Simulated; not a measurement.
# NiPdO2: relaxing cell and atoms

The start is NiPdO2, a cell made from a known one by substitution. Where does it settle when we relax cell and atoms, and what is it like there?

Program: an electronic-structure code. Level of theory: DFT, PBE, with U_eff = 5.11 eV on Ni d, collinear spin, plane waves, PAW. These are calculated values, not measurements.

### 1 The system as given

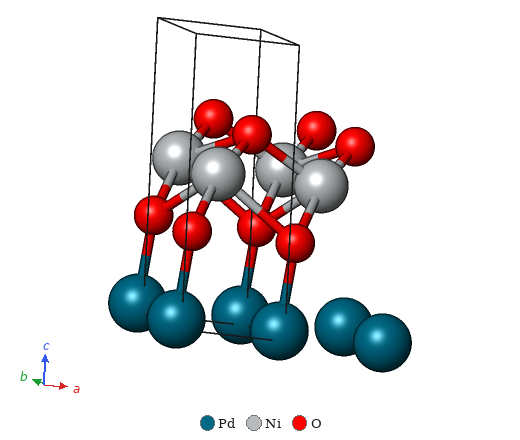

The cell, seen slightly off an axis (palladium blue, nickel light grey, oxygen red). 2×2×1 cells are drawn.

Cell: a = 2.823 Å, b = 2.827 Å, c = 6.088 Å, α = 100.19°, β = 103.93°, γ = 62.76°. Nearest neighbours (Å): Pd1: 1 O at 1.80; Ni2: 6 O at 1.67 to 2.10; O3: 1 Pd at 1.80, 3 Ni at 1.81 to 2.10; O4: 3 Ni at 1.67 to 2.04.

As a file:

```
Pd Ni O
1.0
     1.46860    2.41072   -0.02115
    -1.47202    2.41270    0.07000
    -0.18981   -1.54872    5.88505
Pd Ni O
1 1 2
Direct
  0.99160 0.12967 0.02848
  0.48895 0.55959 0.51545
  0.09280 0.10020 0.33048
  0.90288 0.83678 0.64934
```

The first density is read from a saved solution for the starting cell.

### 2 Relaxing

The input, input.yaml:

```yaml
crystal:
  lattice:
    - [1.468598, 2.410724, -0.021151]
    - [-1.472015, 2.412698, 0.07]
    - [-0.189814, -1.548725, 5.885052]
  atoms:
    - { symbol: Pd, position: [0.991596, 0.129665, 0.028484], spin: 1.0 }
    - { symbol: Ni, position: [0.488951, 0.559592, 0.515447], spin: -2.0 }
    - { symbol: O, position: [0.092804, 0.100197, 0.330476] }
    - { symbol: O, position: [0.902883, 0.836781, 0.649342] }
kpoints:
  mp_grid: { grid: [7, 7, 3], shift: [0.5, 0.0, 0.5] }
magnetization:
  spin_polarized: true
scf:
  occupations: { method: fermi_dirac, width: 0.1486 }
  lower_state_search: "off"
hamiltonian:
  pseudopotentials: { kind: paw }
  xc: pbe
  hubbard:
    projectors: all-electron-ortho-atomic
    sites: [{ species: Ni, l: d, u_eff: 5.11 }]
basis:
  ecutwfc: 420
  fft_grid_basis: typed
relax:
  max_steps: 60
  cell: { p_target: 0.0 }
output:
  forces: true
  stress: true
  eigenvalues: true
  bader: true
  populations: true
  elf: true
  write_potential: true
  volumetric_format: npy
  dos:
    e_range: [-12, 8]
    de: 0.05
    projected: { site_lists: { Ni: [Ni], O: [O], Pd: [Pd] } }
  write_density: true
checkpoint:
  read: saved_state
```

Started as:

```console
$ dft run input.yaml --threads 2 --pin off --max-ram 4096MiB --backend cpu --events-out ev --progress --plain --runs-dir out
```

Log (excerpt; [...] marks lines left out):

```text
Warning: checkpoint.read: basis.xc_grid differs: saved 1, current 2 (points along each axis for each point of the dense box; where the key is left out runs that use forces, runs that use the stress, dielectric runs by a finite field, finite-displacement phonons, runs of [...]
Warning: RAYON_NUM_THREADS=2 ignored (pool sized by the plan → 2); use --threads N
Pd: projections on atomic orbitals take those of the free atom [Ar 3d10] 4s2 4p6 4d10, of charge +0.00 (hamiltonian.pseudopotentials.projection_atoms); the dataset's partial waves leave at most 1.0e-5 of an orbital's norm unspanned inside its sphere
Ni: projections on atomic orbitals take those of the free atom [Ne] 3s2 3p6 3d8 4s2, of charge +0.00 (hamiltonian.pseudopotentials.projection_atoms); the dataset's partial waves leave at most 1.6e-6 of an orbital's norm unspanned inside its sphere
O: projections on atomic orbitals take those of the free atom [He] 2s2 2p4, of charge +0.00 (hamiltonian.pseudopotentials.projection_atoms); the dataset's partial waves leave at most 1.9e-8 of an orbital's norm unspanned inside its sphere
[...]
Pseudopotentials: kind: paw
Pseudopotential: Pd, paw, valence charge 18, recommended cutoff 420 eV (normal), Pd.paw
Pseudopotential: Ni, paw, valence charge 18, recommended cutoff 420 eV (normal), Ni.paw
Pseudopotential: O, paw, valence charge 6, recommended cutoff 420 eV (normal), O.paw
Functional definition: PBE
[...]
Crystal: 4 atoms, lattice volume = 41.806 Å³
[...]
Symmetry: 1 space group operations
Space group: P1 (ITA 1), of the structure as read, at distance tolerance 3.5e-5 Å
Magnetic group: BNS 1.1 (UNI 1), of the structure as read, at distance tolerance 3.5e-5 Å
k-points: 74 of 147 (time reversal used)
[...]
Starting moments: Σ|m| = 3 μB on 2 of 4 sites; this step starts from the density that it was given
[...]
SCF iter   1: F=—  HF=-13940.576323 eV  |F-HF|=—  |Δ(HF+E_count)|=         —  Δρ=3.19e-2 (↑3.19e-2 ↓1.02e-2)  dr2=4.14e-2  dr2_m=6.73e-2  M=-1.030 μB ∫|m|=1.540 μB  β_m=0.30  ethr=8.63e-5  ⟨swp⟩=1.4  Hψ=22374  notcnv=0
[...]
spin=Collinear: Kerker preconditioning applied to the charge; magnetization (m = ρ↑ − ρ↓) channel mixes plain (no charge-response kernel on spin).
[...]
spin-set hold released at iteration 6 (site moments contracting): the magnetisation degrees of freedom join the quasi-Newton model from the next iteration; the mixer history was flushed
[...]
relax step   1: F+E_penalty+E_count = -13941.25056508 eV  Δ(F+E_penalty+E_count) = +0.000e0 eV  max|allowed force component| = 5.317e0 eV/Å  Δτ_max = 0.0000 Å  P = +32.038 GPa  Ω = 41.806 Å³  (11 SCF iters, dr2 threshold 1.00e-7 eV, accepted)
[...]
relax step   2: F+E_penalty+E_count = -13942.48664527 eV  Δ(F+E_penalty+E_count) = -1.236e0 eV  max|allowed force component| = 3.900e0 eV/Å  Δτ_max = 0.1948 Å  P = +12.158 GPa  Ω = 43.748 Å³  energy of the carried Pulay correction = -7.739e-3 eV  (15 SCF iters, dr2 threshold 4.00e-7 eV, accepted)
[...]
SCF iter   1: F=—  HF=-13943.123055 eV  |F-HF|=—  |Δ(HF+E_count)|=         —  Δρ=4.23e-2 (↑4.23e-2 ↓3.15e-2)  dr2=1.10e0  dr2_m=2.12e-1  M=-1.156 μB ∫|m|=1.765 μB  β_m=0.30  ethr=2.30e-3  ⟨swp⟩=1.1  Hψ=26679  notcnv=0
[...]
spin=Collinear: Kerker preconditioning applied to the charge; magnetization (m = ρ↑ − ρ↓) channel mixes plain (no charge-response kernel on spin).
```

### 3 The output, continued

Output, continued:

```text
SCF iter   2: F=—  HF=-13943.213088 eV  |F-HF|=—  |Δ(HF+E_count)|=   9.00e-2  Δρ=3.07e-2 (↑3.07e-2 ↓1.47e-2)  dr2=2.34e-1  dr2_m=9.57e-2  M=-1.102 μB ∫|m|=1.793 μB  β_m=0.43  ethr=2.30e-3  ⟨swp⟩=2.1  Hψ=5504  notcnv=0
SCF iter   3: F=—  HF=-13943.335652 eV  |F-HF|=—  |Δ(HF+E_count)|=   1.23e-1  Δρ=1.35e-2 (↑1.35e-2 ↓9.98e-3)  dr2=1.30e-1  dr2_m=2.22e-2  M=-1.101 μB ∫|m|=1.819 μB  β_m=0.48  ethr=4.88e-4  ⟨swp⟩=2.5  Hψ=8395  notcnv=0  defer=44
SCF iter   4: F=—  HF=-13943.356372 eV  |F-HF|=—  |Δ(HF+E_count)|=   2.07e-2  Δρ=4.52e-3 (↑4.52e-3 ↓2.76e-3)  dr2=2.51e-2  dr2_m=1.73e-3  M=-1.072 μB ∫|m|=1.863 μB  β_m=0.50  ethr=2.72e-4  ⟨swp⟩=2.7  Hψ=7623  notcnv=0  defer=44
SCF iter   5: F=—  HF=-13943.354781 eV  |F-HF|=—  |Δ(HF+E_count)|=   1.59e-3  Δρ=2.71e-3 (↑2.71e-3 ↓1.48e-3)  dr2=6.43e-3  dr2_m=8.84e-4  M=-1.070 μB ∫|m|=1.875 μB  β_m=0.75  ethr=5.24e-5  ⟨swp⟩=1.4  Hψ=5428  notcnv=0  defer=66
SCF iter   6: F=—  HF=-13943.354947 eV  |F-HF|=—  |Δ(HF+E_count)|=   1.67e-4  Δρ=9.01e-4 (↑8.05e-4 ↓9.01e-4)  dr2=1.54e-3  dr2_m=3.92e-5  M=-1.063 μB ∫|m|=1.893 μB  β_m=0.75  ethr=1.34e-5  ⟨swp⟩=2.1  Hψ=6978  notcnv=0  defer=67
SCF iter   7: F=—  HF=-13943.354980 eV  |F-HF|=—  |Δ(HF+E_count)|=   3.31e-5  Δρ=6.48e-4 (↑4.79e-4 ↓6.48e-4)  dr2=7.51e-4  dr2_m=2.85e-5  M=-1.065 μB ∫|m|=1.896 μB  β_m=0.80  ethr=3.22e-6  ⟨swp⟩=2.5  Hψ=7616  notcnv=0  defer=84
SCF iter   8: F=—  HF=-13943.355046 eV  |F-HF|=—  |Δ(HF+E_count)|=   6.59e-5  Δρ=5.48e-4 (↑5.48e-4 ↓3.08e-4)  dr2=2.76e-4  dr2_m=1.06e-5  M=-1.063 μB ∫|m|=1.896 μB  β_m=0.87  ethr=1.56e-6  ⟨swp⟩=2.3  Hψ=6749  notcnv=0  defer=94
SCF iter   9: F=—  HF=-13943.355066 eV  |F-HF|=—  |Δ(HF+E_count)|=   1.98e-5  Δρ=1.35e-4 (↑1.26e-4 ↓1.35e-4)  dr2=1.28e-5  dr2_m=2.34e-6  M=-1.063 μB ∫|m|=1.896 μB  β_m=0.93  ethr=5.74e-7  ⟨swp⟩=2.4  Hψ=6625  notcnv=0  defer=128
SCF iter  10: F=—  HF=-13943.355090 eV  |F-HF|=—  |Δ(HF+E_count)|=   2.39e-5  Δρ=1.25e-4 (↑1.13e-4 ↓1.25e-4)  dr2=1.62e-5  dr2_m=8.40e-7  M=-1.062 μB ∫|m|=1.896 μB  β_m=0.97  ethr=2.68e-8  ⟨swp⟩=2.3  Hψ=7805  notcnv=0  defer=128
SCF iter  11: F=—  HF=-13943.355099 eV  |F-HF|=—  |Δ(HF+E_count)|=   9.42e-6  Δρ=1.24e-4 (↑7.55e-5 ↓1.24e-4)  dr2=1.05e-5  dr2_m=8.34e-7  M=-1.063 μB ∫|m|=1.895 μB  β_m=0.90  ethr=2.68e-8  ⟨swp⟩=2.0  Hψ=7887  notcnv=0  defer=128
SCF iter  12: F=—  HF=-13943.355103 eV  |F-HF|=—  |Δ(HF+E_count)|=   3.63e-6  Δρ=4.74e-5 (↑4.74e-5 ↓3.88e-5)  dr2=4.47e-6  dr2_m=1.21e-7  M=-1.063 μB ∫|m|=1.895 μB  β_m=0.93  ethr=2.18e-8  ⟨swp⟩=2.0  Hψ=6680  notcnv=0  defer=129
SCF iter  13: F=—  HF=-13943.355104 eV  |F-HF|=—  |Δ(HF+E_count)|=   1.41e-6  Δρ=3.95e-5 (↑2.90e-5 ↓3.95e-5)  dr2=1.29e-6  dr2_m=1.30e-7  M=-1.063 μB ∫|m|=1.895 μB  β_m=0.97  ethr=9.31e-9  ⟨swp⟩=2.2  Hψ=6111  notcnv=0  defer=129
SCF iter  14: F=-13943.355105 eV  HF=-13943.355105 eV  |F-HF|=1.24e-7  |Δ(HF+E_count)|=   9.14e-7  Δρ=1.58e-5 (↑1.58e-5 ↓1.46e-5)  dr2=2.69e-7  dr2_m=2.92e-8  M=-1.063 μB ∫|m|=1.895 μB  ethr=8.33e-10  ⟨swp⟩=11.7  Hψ=34800  notcnv=0
SCF 3 converged in 14 iterations: F = -13943.355105 eV  dr2 = 2.69e-7
relax step   3: F+E_penalty+E_count = -13943.35510518 eV  Δ(F+E_penalty+E_count) = -8.685e-1 eV  max|allowed force component| = 1.823e-1 eV/Å  Δτ_max = 0.1856 Å  P = +1.893 GPa  Ω = 44.822 Å³  energy of the carried Pulay correction = -1.187e-2 eV  (14 SCF iters, dr2 threshold 4.00e-7 eV, accepted)
[... 1 line left out ...]
relax step   4: F+E_penalty+E_count = -13943.35374384 eV  Δ(F+E_penalty+E_count) = +1.361e-3 eV  max|allowed force component| = 3.027e-2 eV/Å  Δτ_max = 0.0079 Å  P = -1.419 GPa  Ω = 45.869 Å³  energy of the carried Pulay correction = -1.580e-2 eV  (9 SCF iters, dr2 threshold 4.00e-7 eV, accepted)
relax step   5: F+E_penalty+E_count = -13943.35800858 eV  Δ(F+E_penalty+E_count) = -4.265e-3 eV  max|allowed force component| = 9.152e-2 eV/Å  Δτ_max = 0.0071 Å  P = +0.412 GPa  Ω = 45.326 Å³  energy of the carried Pulay correction = -1.377e-2 eV  (9 SCF iters, dr2 threshold 4.00e-7 eV, accepted)
relax step   6: F+E_penalty+E_count = -13943.35820111 eV  Δ(F+E_penalty+E_count) = -1.925e-4 eV  max|allowed force component| = 5.787e-2 eV/Å  Δτ_max = 0.0007 Å  P = +0.094 GPa  Ω = 45.333 Å³  energy of the carried Pulay correction = -1.380e-2 eV  (7 SCF iters, dr2 threshold 4.00e-7 eV, accepted)
relax step   7: F+E_penalty+E_count = -13943.35834578 eV  Δ(F+E_penalty+E_count) = -1.447e-4 eV  max|allowed force component| = 1.256e-3 eV/Å  Δτ_max = 0.0043 Å  P = -0.000 GPa  Ω = 45.378 Å³  energy of the carried Pulay correction = -1.397e-2 eV  (8 SCF iters, dr2 threshold 2.09e-7 eV, accepted)
relax step   8: F+E_penalty+E_count = -13943.38561608 eV  Δ(F+E_penalty+E_count) = -2.727e-2 eV  max|allowed force component| = 1.673e-3 eV/Å  Δτ_max = 0.0000 Å  P = +0.892 GPa  Ω = 45.378 Å³  stress off target by 1.35e0 GPa  SCF on the basis re-selected at this cell (its energy is not comparable with the rows above)  (13 SCF iters)
relax step   9: F+E_penalty+E_count = -13943.38618006 eV  Δ(F+E_penalty+E_count) = -5.640e-4 eV  max|allowed force component| = 4.314e-3 eV/Å  Δτ_max = 0.0039 Å  P = +0.119 GPa  Ω = 45.663 Å³  energy of the carried Pulay correction = -1.111e-3 eV  (7 SCF iters, dr2 threshold 4.00e-7 eV, accepted)
relax step  10: F+E_penalty+E_count = -13943.38607752 eV  Δ(F+E_penalty+E_count) = +1.025e-4 eV  max|allowed force component| = 2.015e-3 eV/Å  Δτ_max = 0.0009 Å  P = +0.028 GPa  Ω = 45.699 Å³  energy of the carried Pulay correction = -1.256e-3 eV  (6 SCF iters, dr2 threshold 1.22e-7 eV, accepted)
relax step  11: F+E_penalty+E_count = -13943.38733118 eV  Δ(F+E_penalty+E_count) = -1.254e-3 eV  max|allowed force component| = 2.081e-3 eV/Å  Δτ_max = 0.0000 Å  P = +0.033 GPa  Ω = 45.699 Å³  stress off target by 8.37e-2 GPa  SCF on the basis re-selected at this cell (its energy is not comparable with the rows above)  (11 SCF iters)
relax step  12: F+E_penalty+E_count = -13943.38728774 eV  Δ(F+E_penalty+E_count) = +4.344e-5 eV  max|allowed force component| = 1.859e-3 eV/Å  Δτ_max = 0.0010 Å  P = +0.003 GPa  Ω = 45.713 Å³  energy of the carried Pulay correction = -5.282e-5 eV  (7 SCF iters, dr2 threshold 1.75e-8 eV, accepted)
[... 13 lines left out ...]
relax step  13: F+E_penalty+E_count = -13943.38733977 eV  Δ(F+E_penalty+E_count) = -5.203e-5 eV  max|allowed force component| = 1.842e-3 eV/Å  Δτ_max = 0.0000 Å  P = +0.004 GPa  Ω = 45.713 Å³  stress off target by 2.35e-2 GPa  SCF on the basis re-selected at this cell (its energy is not comparable with the rows above)  (10 SCF iters)
basis re-selected at this cell: Δ(F+E_penalty+E_count) = -5.203e-5 eV, ΔP = +0.000 GPa vs the last step (what re-selecting the basis moved, of the pressure what is left beyond the Pulay correction that the steps carried, after the strain that the cell walked since its last selection, with what the two solves' SCF thresholds leave and, on support functions, any second-order correction that the steps lacked; it is no measure of the basis error at this ecutwfc). This SCF's stress stands 2.35e-2 GPa from its target on what of the cell is left free (relax.cell.stress_tol is 5.00e-2 GPa) and its largest allowed force component is 1.84e-3 eV/Å (relax.f_tol is 1.00e-2 eV/Å): within both
SCF converged after 10 iterations
Magnetization: -1.0675 μB (23.4663 up, 24.5337 down)
Absolute magnetization: 1.9546 μB (∫|ρ↑−ρ↓|, with the PAW one-centre terms)
Spin contamination: 0.4747 ħ² per cell (⟨S²⟩ above its minimum at these occupations)
Per-site moments (μB) at R_I (Å): [(0.16882410300498657, 0.8036785370871617), (-1.4257865662993627, 0.8268260158003888), (0.09954657502198928, 0.8036785370871617), (0.09954780637440958, 0.8036789992655836)]
Free energy (F): -13943.387340 eV
Harris-Foulkes:  -13943.387340 eV  (|F-HF|=1.27e-11)
Internal energy: -13943.261522 eV  (E = F + TS)
E sigma→0 (E₀):  -13943.324431 eV
Entropy (-TS):   -0.125817 eV (-31.454 meV/atom)
Fermi energy:    12.158057 eV
--- Per-component energies (eV) ---
  E_band       = -642.097865
  E_kinetic    = 1133.296952
  E_local      = -6992.040276  (includes V_loc(G=0)·N_el)
  E_nonlocal   = 951.713244
  E_hartree    = 2853.395115
  E_xc         = -396.492796
  E_vxc        = -503.218200  (∫ρ·V_xc dr)
  E_hubbard    = 1.247860  (on-site DFT+U / exact-exchange correction)
  E_vhub       = -18.583598  (the Hubbard potential's part of the band-sum identity)
  E_paw        = -5693.493988  (= ΣΔE_a)
  E_vpaw       = -920.061982  (= ΣTr[D̂ρ^β])
  E_aug_tail   = 0.005807  (compensation charges beyond the density's cutoff)
  E_ewald      = -5800.893442
  E_smearing   = -0.125817  (= −TS)
  E_closure    = 0.000000  (closes the sum)
  Σ components = -13943.387340   (vs F -13943.387340, Δ=0.00e0)
--- Forces (eV/Å), atoms counted from 1 ---
  atom   1  Pd    -0.00000603    -0.00005826    -0.00002039
  atom   2  Ni     0.00000188     0.00000547     0.00001703
  atom   3  O     -0.00165224     0.00184173     0.00026285
  atom   4  O      0.00165640    -0.00178894    -0.00025992
  max |Σ_I F_I| component: 4.30e-7 eV/Å
--- Stress (GPa, compression-positive) ---
        0.006209      -0.008556       0.013994
       -0.008556       0.002515      -0.006128
        0.013993      -0.006128       0.001926
  P = ⅓ Tr σ = 0.0036 GPa (0.036 kbar)
--- Band table (eV; the first three rows and the last of 148) ---
  k-point 0 ↑: bands = ["-90.0989", "-72.3223", "-50.5164", "-50.5123", "-50.4871", "-38.4799", "-37.7675", "-37.7243", "-6.9562", "-5.7257", "4.8724", "7.4851", "7.6784", "7.7422", "8.8491", "8.9584", "9.2612", "9.7184", "9.8359", "9.8487", "9.9994", "10.2579", "11.2850", "11.5553", "15.5064", "15.5272", "16.0066", "18.8916", "21.2125", "25.0103", "28.3693"]
[... 3 lines left out ...]
Occupation matrices written to <dir>
--- Relaxed structure (10 steps of the walk, 10 accepted, 3 SCFs on fresh bases) ---
  F+E_penalty+E_count = -13943.38733977 eV   max|allowed force component| = 1.842e-3 eV/Å   (the final SCF, on the basis selected at the relaxed cell)
  cell:  # Å, volume = 45.7134 Å³
    - [1.5038957500157983, 2.569288814303204, 0.0007879277916392029]
    - [-1.4751580813895486, 2.551762836053239, -0.0016232333478098104]
    - [-0.012068357884785691, -1.707145307423894, 5.99336014619385]
  atoms:
    - { symbol: Pd, position: [0.9940603203085077, 0.03156000416369154, 0.005937362758421393] }
    - { symbol: Ni, position: [0.4940576838226138, 0.5315582145870777, 0.5059371025171884] }
    - { symbol: O, position: [0.10105006822624002, 0.14066895274634134, 0.33103039794615696] }
    - { symbol: O, position: [0.8870659276426386, 0.9224478285028892, 0.6808441367782331] }
--- Löwdin populations: 4 sites ---
  site symbol       q [e]    m [muB]
     0     Pd     16.9152     0.1890
     1     Ni     16.8074    -1.4385
     2      O      6.8959     0.0954
     3      O      6.8959     0.0954
  spilling = 0.010114 (of n_electrons = 48.000000)
--- Bader charges: 4 sites ---
  site symbol  charge [e]  shift [e]    m [muB]
     0     Pd      0.5655     0.0033     0.1925
     1     Ni      1.3123     0.0077    -1.4677
     2      O     -0.9389     0.0055     0.1038
     3      O     -0.9389     0.0055     0.1038
  estimated error of the sums over rays = 3.2e-4 e
```

Wall time 6 min (2 threads of Arm Neoverse N1, shared host); peak memory 0.5 GiB.

Step by step:

```
step  energy from step 1 (eV/cell)  largest force component (eV/Å)  pressure (GPa)  volume (Å³)
   1                        0.0000                          5.3175           32.04        41.81
   2                       -1.2361                          3.9000           12.16        43.75
   3                       -2.1045                          0.1823            1.89        44.82
   4                       -2.1032                          0.0303           -1.42        45.87
   5                       -2.1074                          0.0915            0.41        45.33
   6                       -2.1076                          0.0579            0.09        45.33
   7                       -2.1078                          0.0013            0.00        45.38
   8                       -2.1351                          0.0017            0.89        45.38
   9                       -2.1356                          0.0043            0.12        45.66
  10                       -2.1355                          0.0020            0.03        45.70
  11                       -2.1368                          0.0021            0.03        45.70
  12                       -2.1367                          0.0019            0.00        45.71
  13                       -2.1368                          0.0018            0.00        45.71
```

Step 1 is the start. Steps 8, 11, 13 repeat the geometry before on a plane-wave basis chosen anew for that cell, so the energy can jump there without any move; the table keeps such jumps.

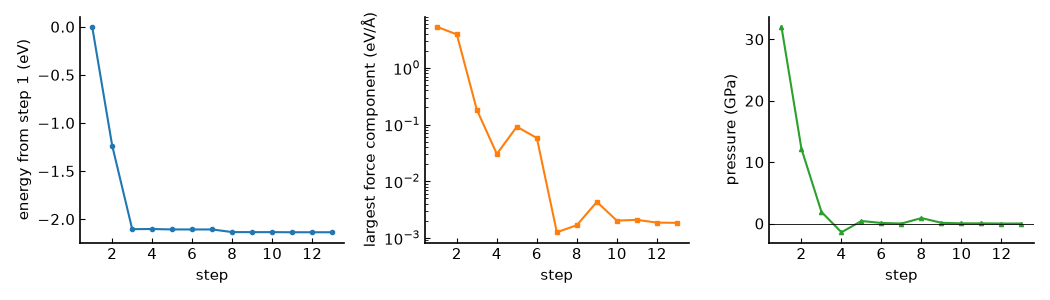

How energy and force, and the pressure, went from step to step.

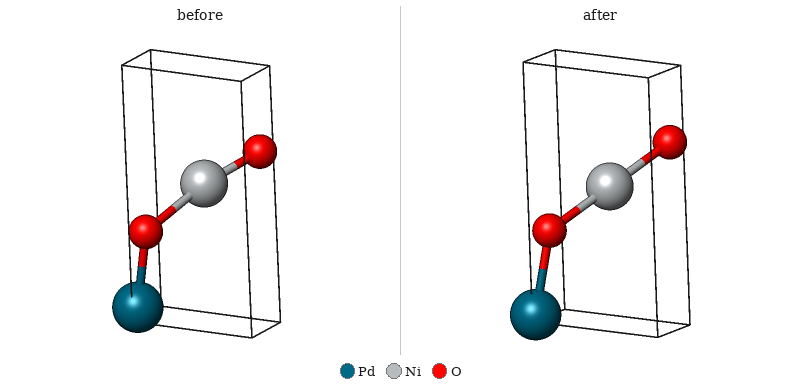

Before and after, at one scale. Each atom of the cell is drawn once.

| input's cell | before | after | change |
| --- | --- | --- | --- |
| a (Å) | 2.823 | 2.977 | +5.5 % |
| b (Å) | 2.827 | 2.947 | +4.3 % |
| c (Å) | 6.088 | 6.232 | +2.4 % |
| α (°) | 100.19 | 103.69 | +3.50° |
| β (°) | 103.93 | 103.72 | -0.21° |
| γ (°) | 62.76 | 60.37 | -2.39° |
| volume (Å³/atom) | 10.45 | 11.43 | +9.3 % |

The atom that moved most is Pd1, by 0.29 Å, apart from the change of the cell.

### 4 States by energy

States per cell by energy window, from dos.tsv and pdos.tsv (tetrahedra; eV from the Fermi level):

```
from    to  total    up  down  Ni d   O p  Pd d
-4.5  -4.0   2.36  1.33  1.03  0.89  0.83  0.57
-4.0  -3.5   2.25  1.19  1.05  0.95  0.74  0.50
-3.5  -3.0   2.47  1.23  1.24  0.74  0.67  0.98
-3.0  -2.5   3.28  1.78  1.50  1.14  0.97  1.08
-2.5  -2.0   2.56  1.51  1.04  0.70  0.81  0.96
-2.0  -1.5   1.81  0.79  1.02  0.17  0.57  1.00
-1.5  -1.0   2.29  1.29  0.99  0.18  0.69  1.35
-1.0  -0.5   1.93  0.99  0.95  0.16  0.67  1.03
-0.5   0.0   0.98  0.27  0.71  0.08  0.42  0.40
 0.0   0.5   0.81  0.15  0.67  0.08  0.40  0.27
 0.5   1.0   0.83  0.33  0.51  0.07  0.34  0.34
 1.0   1.5   0.41  0.08  0.33  0.02  0.14  0.20
 1.5   2.0   0.01  0.00  0.01  0.00  0.01  0.01
 2.0   2.5   0.00  0.00  0.00  0.00  0.00  0.00
 2.5   3.0   0.48  0.48  0.00  0.35  0.06  0.01
 3.0   3.5   1.52  1.52  0.00  1.11  0.31  0.02
```

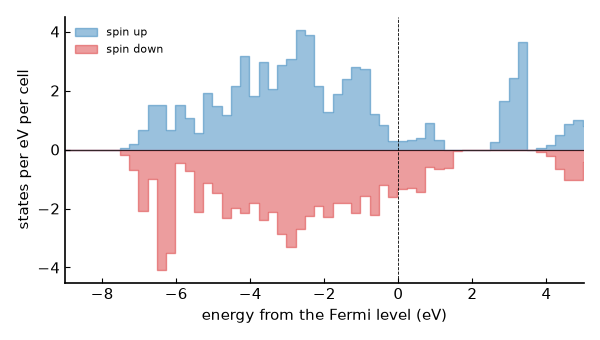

Density of states by spin, in bins of 0.25 eV.

### 5 Charges and moments

By element, from the tables in the log (a charge is positive for electrons lost): Löwdin charges also hold the electrons that the projection spills.

```
element  atoms  Bader charge (e)  Bader volume (Å³)  Löwdin charge (e)  Bader moment, size (μB)
     Pd      1             +0.57               17.0              +1.08                     0.19
     Ni      1             +1.31                8.2              +1.19                     1.47
      O      2             -0.94               10.3              -0.89                     0.10
```

Löwdin charges rest on a small set of atomic orbitals that misses 1.0 % of the electrons, so they need not add up to the cell's charge and can differ from Bader's even in sign.

Eigenvalues of the corrected shells' occupation matrices:

```csv
atom,shell,spin,eigenvalues
Ni2,d,up,0.21 0.21 0.99 0.99 0.99
Ni2,d,down,0.93 0.94 0.99 0.99 1.00
```

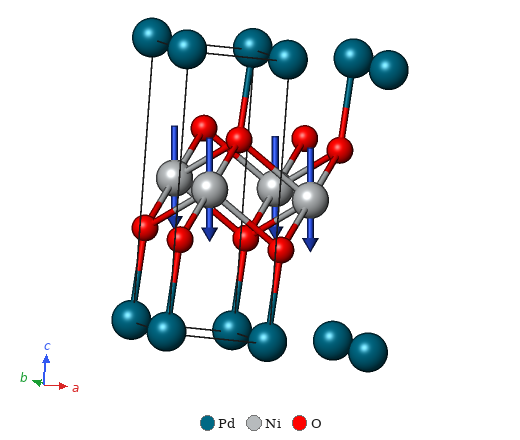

Site moments over 0.3 μB, as arrows (short ones can be hidden in their spheres; values hang on how the density is shared out, so they can differ from the log's spheres): up red, down blue; without spin-orbit coupling their axis is free, so they are drawn up the page.

(Continued in part 2 of 2.)
